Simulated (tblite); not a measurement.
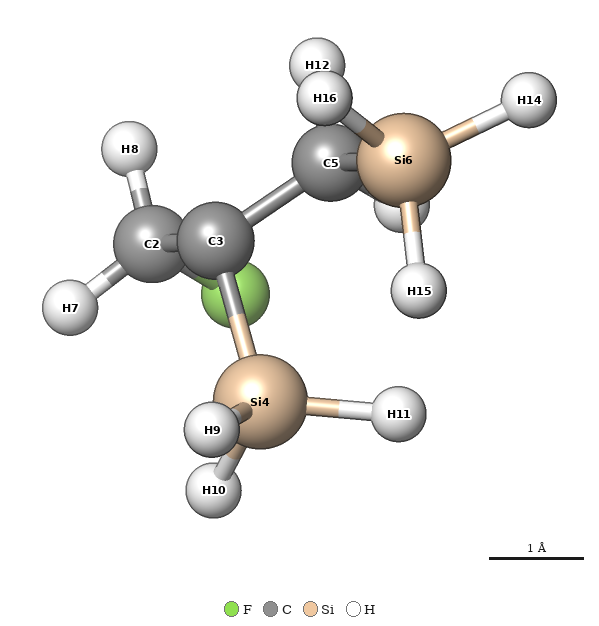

The input geometry (ball-and-stick view, seen at a tilt; atoms are numbered from 1 in the order of the input).

**Run report: C$_{3}$H$_{10}$FSi$_{2}$, geometry relaxation (part 1 of 3)**

- system: C$_{3}$H$_{10}$FSi$_{2}$, multiplicity 2, SMILES FC[C]([SiH3])C[SiH3]
- method: GFN2-xTB geometry optimisation, gas phase (tblite 0.8.0)

It belongs to a series of runs on one base structure; here: H removed from sp3 C.

Output
```
step      E/eV     max force
  0    -533.57572    1.824
  1    -533.70490    1.224
  2    -533.77518    0.833
  3    -533.82568    0.640
  4    -533.88548    0.608
  5    -533.93979    0.634
  6    -533.99871    0.786
  7    -534.06507    0.732
  8    -534.12908    0.558
  9    -534.17609    0.478
 10    -534.20800    0.465
 11    -534.23529    0.531
 12    -534.26019    0.428
 13    -534.27607    0.236
 14    -534.28452    0.233
 15    -534.29108    0.224
 16    -534.29910    0.262
 17    -534.30727    0.243
 18    -534.31295    0.164
 19    -534.31572    0.107
 20    -534.31730    0.105
 21    -534.31899    0.119
 22    -534.32124    0.140
 23    -534.32423    0.177
 24    -534.32757    0.174
 25    -534.33035    0.121
 26    -534.33223    0.106
 27    -534.33365    0.100
 28    -534.33522    0.101
 29    -534.33730    0.148
 30    -534.33967    0.142
 31    -534.34200    0.173
 32    -534.34459    0.182
 33    -534.34828    0.207
 34    -534.35379    0.333
 35    -534.36063    0.343
 36    -534.36678    0.194
 37    -534.37123    0.198
 38    -534.37549    0.215
 39    -534.38175    0.338
 40    -534.38957    0.401
 41    -534.39596    0.303
 42    -534.40219    0.197
 43    -534.40670    0.148
 44    -534.41111    0.167
 45    -534.41482    0.167
 46    -534.42182    0.192
 47    -534.42871    0.197
 48    -534.43544    0.206
 49    -534.44049    0.218
 50    -534.44473    0.249
 51    -534.45001    0.185
 52    -534.45735    0.200
 53    -534.46555    0.237
 54    -534.47207    0.219
 55    -534.48033    0.206
 56    -534.48692    0.192
 57    -534.49150    0.215
 58    -534.49726    0.180
 59    -534.50199    0.139
 60    -534.50425    0.124
 61    -534.50576    0.117
 62    -534.50786    0.120
 63    -534.51043    0.133
 64    -534.51370    0.171
 65    -534.51691    0.156
 66    -534.51937    0.104
 67    -534.52123    0.100
 68    -534.52319    0.128
 69    -534.52569    0.132
 70    -534.52864    0.152
 71    -534.53173    0.136
 72    -534.53486    0.124
 73    -534.53786    0.121
 74    -534.54048    0.132
 75    -534.54264    0.105
 76    -534.54452    0.098
 77    -534.54633    0.106
 78    -534.54845    0.119
 79    -534.55092    0.104
 80    -534.55306    0.130
 81    -534.55526    0.139
 82    -534.55767    0.136
 83    -534.55996    0.109
 84    -534.56167    0.110
 85    -534.56306    0.122
 86    -534.56450    0.131
 87    -534.56651    0.117
 88    -534.56901    0.096
 89    -534.57109    0.144
 90    -534.57202    0.070
 91    -534.57277    0.051
 92    -534.57322    0.046
 93    -534.57358    0.040
 94    -534.57383    0.039
 95    -534.57414    0.043
 96    -534.57453    0.047
 97    -534.57502    0.044
 98    -534.57552    0.052
 99    -534.57594    0.047
100    -534.57629    0.042
101    -534.57668    0.048
102    -534.57723    0.051
103    -534.57805    0.075
104    -534.57896    0.072
105    -534.57981    0.071
106    -534.58055    0.072
107    -534.58149    0.068
108    -534.58264    0.089
109    -534.58402    0.093
110    -534.58523    0.096
111    -534.58634    0.094
112    -534.58722    0.098
113    -534.58826    0.093
114    -534.58930    0.079
115    -534.59128    0.093
116    -534.59222    0.099
117    -534.59384    0.075
118    -534.59471    0.059
119    -534.59519    0.057
120    -534.59557    0.049
121    -534.59595    0.053
122    -534.59645    0.071
123    -534.59704    0.067
124    -534.59763    0.074
125    -534.59812    0.052
126    -534.59853    0.067
127    -534.59906    0.074
128    -534.59958    0.071
129    -534.60001    0.046
130    -534.60020    0.051
131    -534.60044    0.046
132    -534.60072    0.043
133    -534.60108    0.052
134    -534.60135    0.051
135    -534.60157    0.040
136    -534.60176    0.040
137    -534.60197    0.030
138    -534.60215    0.039
139    -534.60230    0.032
140    -534.60247    0.036
141    -534.60265    0.035
142    -534.60284    0.031
143    -534.60300    0.028
144    -534.60311    0.037
145    -534.60322    0.026
146    -534.60331    0.022
147    -534.60337    0.018
148    -534.60341    0.014
149    -534.60344    0.012
150    -534.60345    0.008
```

Trajectory as extended XYZ (Å, eV, eV/Å), 30 of the 151 frames kept, from step=0 to step=150
```
16
Properties=species:S:1:pos:R:3:forces:R:3 step=0 energy=-533.57572
F    -1.7898   -0.6714   -1.7388   -0.0780  -0.0100  -0.1220
C    -1.5355    0.6315   -1.3444    0.4960   0.6100   0.5190
C    -0.4665    0.6129   -0.2560   -0.6470  -1.3160  -0.5920
Si   -1.0343   -0.3598    1.2355   -0.9090  -0.1380   0.6460
C     0.8275    0.0319   -0.6895   -0.0820  -0.0360  -1.8220
Si    2.0962    0.0383    0.6537    1.3580  -0.1560   0.8590
H    -2.4876    1.0272   -0.9399    0.3660  -0.0420  -0.3850
H    -1.1907    1.1642   -2.2455   -0.2390  -0.0280   0.1560
H    -0.9029    0.4172    2.4749   -0.0790   0.0140  -0.1180
H    -2.4313   -0.7788    0.9689    0.2730   0.1250   0.1980
H    -0.2160   -1.5809    1.3966   -0.5470  -0.0210  -0.0390
H     1.2228    0.4761   -1.6426   -0.3860  -0.1100   0.5860
H     0.6545   -1.0471   -0.9639    0.0770   0.7070   0.1360
H     3.2493   -0.7801    0.1991   -0.2060   0.2490   0.0980
H     1.5013   -0.5664    1.8513    0.5490   0.1030   0.0090
H     2.4954    1.3942    1.0291    0.0540   0.0500  -0.1290
16
Properties=species:S:1:pos:R:3:forces:R:3 step=5 energy=-533.93979
F    -1.8256   -0.6513   -1.7860   -0.3050  -0.0120  -0.4160
C    -1.5066    0.6411   -1.3317   -0.1540  -0.3580  -0.1480
C    -0.4957    0.4147   -0.2700    0.0830   0.6280   0.0240
Si   -1.1156   -0.3810    1.2916    0.0090  -0.0190  -0.0940
C     0.8624    0.0329   -0.7216   -0.1040  -0.1140   0.0350
Si    2.1702    0.0466    0.6743   -0.1100   0.0920  -0.1920
H    -2.4554    1.0491   -0.9796    0.0030   0.0890   0.1920
H    -1.2026    1.1846   -2.2315    0.3220   0.0460   0.0970
H    -0.9211    0.4437    2.4793   -0.0820   0.1070   0.0340
H    -2.4743   -0.7750    1.0097   -0.4740   0.0080   0.1710
H    -0.3270   -1.5978    1.4037   -0.0760  -0.3590   0.2370
H     1.1848    0.5209   -1.6538   -0.1460   0.0710   0.2990
H     0.6907   -1.0163   -0.9783    0.4880  -0.2710  -0.1870
H     3.2789   -0.7689    0.1988    0.2160   0.0250  -0.0410
H     1.6082   -0.5587    1.8769    0.2210  -0.0040   0.0740
H     2.5211    1.4241    1.0066    0.1100   0.0730  -0.0850
16
Properties=species:S:1:pos:R:3:forces:R:3 step=10 energy=-534.20800
F    -1.9609   -0.6025   -1.9686    0.1040   0.2790   0.1160
C    -1.5140    0.5853   -1.3625    0.0590   0.1650   0.0770
C    -0.5312    0.2935   -0.2770   -0.0790  -0.4580   0.0170
Si   -1.2193   -0.4234    1.3170    0.0150  -0.1220  -0.1020
C     0.8615   -0.0044   -0.7097   -0.0090  -0.0280   0.2580
Si    2.2347    0.0797    0.6474   -0.0860  -0.0150  -0.0200
H    -2.4057    1.0825   -0.9733   -0.1410  -0.1090   0.0460
H    -1.1114    1.2009   -2.1744    0.1600  -0.1000  -0.0780
H    -0.9816    0.4924    2.4681   -0.0990  -0.2390  -0.3320
H    -2.6512   -0.7482    1.1312    0.2450   0.2190   0.1100
H    -0.5202   -1.7139    1.4997   -0.1050   0.1550   0.1660
H     1.1052    0.6053   -1.5873    0.1090  -0.0280   0.0740
H     0.8921   -1.0503   -1.0578   -0.0370   0.1140   0.0130
H     3.3784   -0.7262    0.1830   -0.0640   0.2200  -0.0890
H     1.8254   -0.5387    1.9147   -0.0720   0.0560  -0.1080
H     2.5905    1.4770    0.9382    0.0000  -0.1110  -0.1470
16
Properties=species:S:1:pos:R:3:forces:R:3 step=16 energy=-534.29910
F    -2.0043   -0.5260   -2.0385   -0.0360  -0.1110  -0.0850
C    -1.5022    0.5844   -1.3596    0.0560   0.0800   0.0320
C    -0.5541    0.1437   -0.2940   -0.1180   0.1340   0.0310
Si   -1.2621   -0.4846    1.3046   -0.1130  -0.0490   0.0620
C     0.8633   -0.0316   -0.6782   -0.0870  -0.0630  -0.1750
Si    2.2425    0.0924    0.6389    0.2110  -0.0320   0.1520
H    -2.3953    1.0873   -0.9607    0.2020  -0.0030  -0.0050
H    -1.0287    1.1961   -2.1421   -0.0230   0.0180   0.1310
H    -1.0243    0.4734    2.3948    0.0680   0.0170  -0.0120
H    -2.7114   -0.6789    1.2066    0.0410   0.0280  -0.0760
H    -0.6244   -1.7634    1.6079    0.0290  -0.1030   0.1080
H     1.0950    0.6360   -1.5159    0.0580   0.0040  -0.0100
H     0.9712   -1.0450   -1.0873   -0.0040  -0.0750  -0.0090
H     3.4147   -0.6441    0.1325   -0.1040   0.1080  -0.0640
H     1.8914   -0.5205    1.9188   -0.1140   0.0190  -0.0370
H     2.6212    1.4896    0.8607   -0.0650   0.0270  -0.0450
16
Properties=species:S:1:pos:R:3:forces:R:3 step=21 energy=-534.31899
F    -1.9997   -0.5223   -2.0474    0.0370   0.0700   0.0160
C    -1.4908    0.5851   -1.3535    0.0070  -0.0110   0.0150
C    -0.5545    0.1411   -0.2852    0.0750  -0.0480  -0.0290
Si   -1.2640   -0.5109    1.3081    0.0530   0.0410  -0.0190
C     0.8607   -0.0452   -0.6807    0.0380  -0.0220   0.0260
Si    2.2411    0.0933    0.6481   -0.0920   0.0300  -0.0700
H    -2.3708    1.0950   -0.9519   -0.0270   0.0190   0.0210
H    -1.0124    1.2066   -2.1199    0.0270   0.0020   0.0100
H    -1.0088    0.4665    2.3751    0.0510   0.0270   0.0560
H    -2.7120   -0.6591    1.1892   -0.0330  -0.0490  -0.0480
H    -0.6234   -1.7834    1.6553   -0.0600  -0.0190   0.0200
H     1.1149    0.6298   -1.5083   -0.0650  -0.0780  -0.0030
H     0.9610   -1.0617   -1.0871    0.0130   0.0060   0.0080
H     3.4029   -0.6071    0.0955    0.0400  -0.0170  -0.0060
H     1.8449   -0.5172    1.9139   -0.0040   0.0130  -0.0190
H     2.6033    1.4985    0.8373   -0.0580   0.0380   0.0240
16
Properties=species:S:1:pos:R:3:forces:R:3 step=26 energy=-534.33223
F    -1.9910   -0.4827   -2.0682   -0.0130  -0.0180   0.0070
C    -1.4711    0.5915   -1.3376   -0.0170   0.0190  -0.0030
C    -0.5455    0.1013   -0.2787   -0.0320   0.0050  -0.0350
Si   -1.2667   -0.5164    1.3231    0.0050  -0.0160  -0.0350
C     0.8632   -0.0780   -0.6835   -0.0160  -0.0050  -0.0730
Si    2.2357    0.1108    0.6314    0.0520  -0.0020   0.0270
H    -2.3464    1.1081   -0.9312    0.0060  -0.0020   0.0230
H    -0.9766    1.2203   -2.0890    0.0260   0.0370   0.0590
H    -0.9710    0.4704    2.3789   -0.0440  -0.0440  -0.0210
H    -2.7149   -0.6675    1.1548    0.0490   0.0430   0.0370
H    -0.6878   -1.8088    1.7106   -0.0070   0.0230  -0.0110
H     1.0914    0.5927   -1.5174    0.0120   0.0190  -0.0880
H     0.9858   -1.0881   -1.0935   -0.0200  -0.0860   0.0590
H     3.4083   -0.5726    0.0698    0.0020   0.0420   0.0610
H     1.8273   -0.5006    1.8930    0.0380  -0.0060  -0.0040
H     2.5519    1.5284    0.8262   -0.0420  -0.0100  -0.0010
16
Properties=species:S:1:pos:R:3:forces:R:3 step=31 energy=-534.34200
F    -1.9871   -0.4530   -2.0788   -0.0110   0.0750  -0.0430
C    -1.4627    0.6032   -1.3254    0.0320   0.0130   0.0220
C    -0.5376    0.0761   -0.2880    0.0400   0.0190   0.0300
Si   -1.2577   -0.5255    1.3161   -0.0130  -0.0220   0.0180
C     0.8649   -0.1060   -0.7100    0.0260  -0.0270   0.0560
Si    2.2295    0.1249    0.6181   -0.0520   0.0110  -0.0330
H    -2.3319    1.1175   -0.9039    0.0070  -0.0100  -0.0130
H    -0.9428    1.2488   -2.0446   -0.1010   0.0170  -0.0450
H    -0.9617    0.4537    2.3733   -0.0130   0.0320   0.0150
H    -2.7012   -0.6528    1.1427   -0.0840   0.0390   0.0150
H    -0.7299   -1.8208    1.7449    0.0760  -0.0630  -0.0370
H     1.0796    0.5538   -1.5610    0.0280  -0.1710   0.0070
H     0.9913   -1.1377   -1.0681    0.0100   0.0600  -0.0060
H     3.4225   -0.5303    0.0767    0.0490   0.0260   0.0220
H     1.8263   -0.4936    1.8771    0.0230  -0.0220   0.0040
H     2.4909    1.5505    0.8196   -0.0180   0.0240  -0.0130
16
Properties=species:S:1:pos:R:3:forces:R:3 step=36 energy=-534.36678
F    -1.9787   -0.3382   -2.1240    0.0610  -0.0050   0.0130
C    -1.4311    0.6441   -1.2880   -0.0500   0.0450  -0.0450
C    -0.5079    0.0386   -0.2911   -0.1160  -0.0590  -0.0950
Si   -1.2462   -0.5629    1.3124   -0.0610   0.0560  -0.0110
C     0.8747   -0.1936   -0.7474   -0.0350  -0.0800   0.0160
Si    2.2059    0.1678    0.5807    0.1670   0.0080   0.0980
H    -2.2963    1.1336   -0.8345   -0.0110   0.0250   0.0700
H    -0.9220    1.3377   -1.9674    0.0210   0.0390  -0.0140
H    -0.9504    0.4233    2.3649    0.0390   0.0140   0.0260
H    -2.6995   -0.5907    1.1246    0.0190  -0.0520   0.0180
H    -0.7780   -1.8726    1.7863    0.0270   0.0570  -0.1440
H     1.0755    0.3523   -1.6768    0.0060   0.0270   0.1220
H     1.0074   -1.2490   -1.0008    0.0060  -0.1530   0.0730
H     3.4792   -0.4031    0.1191   -0.0590   0.0960  -0.0410
H     1.8381   -0.4910    1.8347   -0.0100   0.0130  -0.0300
H     2.3217    1.6126    0.7961   -0.0050  -0.0330  -0.0580
16
Properties=species:S:1:pos:R:3:forces:R:3 step=41 energy=-534.39596
F    -1.9578   -0.2173   -2.1788   -0.0620   0.1320   0.0050
C    -1.4103    0.6959   -1.2673    0.1520  -0.1390   0.0400
C    -0.5157   -0.0390   -0.3225    0.0810   0.1040   0.0570
Si   -1.2602   -0.5803    1.2987    0.0070   0.0570  -0.0070
C     0.8705   -0.3190   -0.7465    0.0210   0.0120   0.0280
Si    2.2050    0.2063    0.5646   -0.2400  -0.0560  -0.1760
H    -2.2622    1.1568   -0.7488    0.1040  -0.0660  -0.1730
H    -0.8930    1.4372   -1.8971   -0.0010  -0.0810   0.1600
H    -0.9267    0.3982    2.3533    0.0350  -0.0180  -0.0190
H    -2.7129   -0.5472    1.1294   -0.0350  -0.0840   0.0250
H    -0.8074   -1.8981    1.7597    0.0000   0.0340  -0.1110
H     1.0842    0.1688   -1.7037   -0.0100  -0.0670   0.0520
H     1.0285   -1.3978   -0.8986   -0.0570   0.1750   0.1200
H     3.5302   -0.2308    0.1161   -0.0480   0.0300  -0.0620
H     1.8465   -0.4866    1.7975    0.0540   0.0220   0.0840
H     2.1739    1.6618    0.7325    0.0000  -0.0540  -0.0250
```

The GFN2-xTB geometry optimisation behind this (16 atoms in its input) took 0.84 s of wall time on one thread of Arm Neoverse V2, with a peak memory of 0.18 GiB. The host was shared, so the time is rough.
